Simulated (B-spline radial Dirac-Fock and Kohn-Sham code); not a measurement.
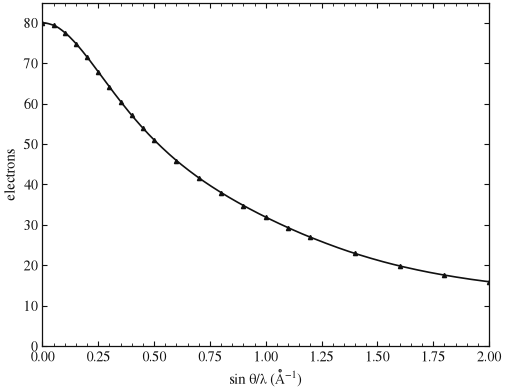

The X-ray form factor f against sin θ/λ. System: astatine in charge state +5 (At⁵⁺) ([Xe] 4f14 5d10 6s2), inside a Watson sphere of charge −5 and radius 1.6 Å that stands in for a crystal. The calculation used the spherical Dirac–Fock density (average of configuration) (a radial B-spline solver).

**What is f at sin θ/λ = 1.00 Å⁻¹?**

31.9 electrons.

**How many electrons does the species have?**

80, the value of f at zero angle.

**Where has f fallen to half its forward value?**

Near sin θ/λ = 0.74 Å⁻¹.
